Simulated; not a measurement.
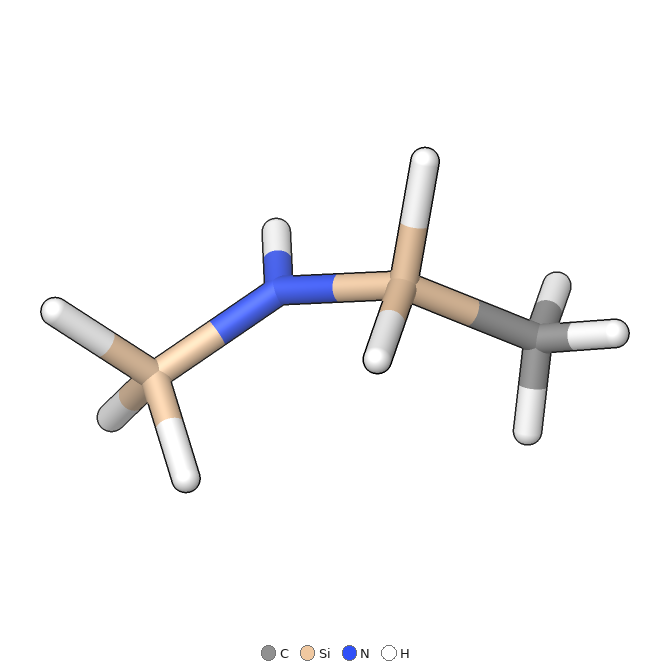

The picture shows the input geometry.

The calculation was set up as follows.

```yaml
crystal:
  periodic: [false, false, false]
  atoms:
    - {symbol: C, position_ang: [0.548001, 2.005631, -0.681351]}
    - {symbol: Si, position_ang: [-0.416875, 0.418274, -0.851619]}
    - {symbol: N, position_ang: [0.330677, -0.910909, -0.035372]}
    - {symbol: Si, position_ang: [-0.254705, -1.802552, 1.318643]}
    - {symbol: H, position_ang: [0.048785, 2.818685, -1.215852]}
    - {symbol: H, position_ang: [0.644664, 2.292387, 0.368417]}
    - {symbol: H, position_ang: [1.553205, 1.899693, -1.098169]}
    - {symbol: H, position_ang: [-0.565391, 0.112123, -2.303696]}
    - {symbol: H, position_ang: [-1.769177, 0.566779, -0.250928]}
    - {symbol: H, position_ang: [1.189559, -1.253438, -0.443131]}
    - {symbol: H, position_ang: [-1.238649, -0.954575, 2.037765]}
    - {symbol: H, position_ang: [0.874340, -2.146092, 2.226011]}
    - {symbol: H, position_ang: [-0.924132, -3.080705, 0.944081]}
basis:
  gaussian: {orbitals: def2-SVP}
hamiltonian: {xc: {name: r2SCAN}}
md: {timestep: 0.5 fs, n_steps: 50, ensemble: nve, temperature: 1500, initial_velocities: maxwell_boltzmann, seed: 887}
```

Command:

```sh
dft run in.yaml --threads 4 --pin off --events-out ev --progress --plain --max-ram 10444MiB
```

Result (its end):

```
mean field -18418.80007201 eV, -676.8784179354 hartree, gradient 2.7e-5 eV, S^2 0.000000; 1 other end points of the search recorded, 0 dependent functions left out
the calculation of the forces begins
reference -18418.80008390 eV, -676.8784183722 hartree; 25, 25 occupied and 84, 84 virtual orbitals, 1244 factors
md step    50: t =    25.00 fs  T =   480.2 K  F+E_penalty+E_count = -18418.80007201 eV  E_kin = 0.682707 eV  conserved = -18418.11736548 eV  (28 SCF iters)
Total energy: -18418.80008390 eV, -676.8784183722 hartree
Atom 0 at     0.521424     2.005059    -0.459218 Å, force     1.923493    -1.625494    -3.278820 eV/Å
Atom 1 at    -0.438042     0.423918    -1.020050 Å, force     1.749079     0.672872     2.299117 eV/Å
Atom 2 at     0.237611    -0.996175    -0.115349 Å, force    -0.118572    -0.719762    -0.927972 eV/Å
Atom 3 at    -0.175974    -1.772365     1.396688 Å, force    -2.854049     1.222267     1.207575 eV/Å
Atom 4 at     0.166445     2.904314    -0.940538 Å, force    -0.572547     0.681568    -0.026501 eV/Å
Atom 5 at     0.540271     2.052717     0.581833 Å, force    -0.233573     0.308196     2.264800 eV/Å
Atom 6 at     1.600883     1.930065    -0.802019 Å, force    -0.729750     0.041000     0.374800 eV/Å
Atom 7 at    -0.051842     0.156702    -2.475378 Å, force    -0.960780     0.090076     0.433454 eV/Å
Atom 8 at    -1.628456     0.950397    -0.195023 Å, force    -0.504117    -1.039255    -1.192810 eV/Å
Atom 9 at     0.692514    -1.750565    -0.687564 Å, force    -0.362642     1.157472     0.217110 eV/Å
Atom 10 at    -1.314852    -0.891302     2.257549 Å, force     1.791504    -0.589688    -1.010959 eV/Å
Atom 11 at     1.035326    -1.986229     2.281171 Å, force    -0.398345    -0.269536    -0.327853 eV/Å
Atom 12 at    -1.221004    -2.917912     1.227303 Å, force     1.270298     0.070282    -0.031941 eV/Å
Dipole moment:     0.131385    -0.119837    -0.328377 e Å
```

The calculation finished and met its thresholds.

The run behind this (13 atoms in its input) took 58 s of wall time on 4 threads of Intel Xeon Platinum 8488C. The host was shared, so the time is rough. The program was a development build.
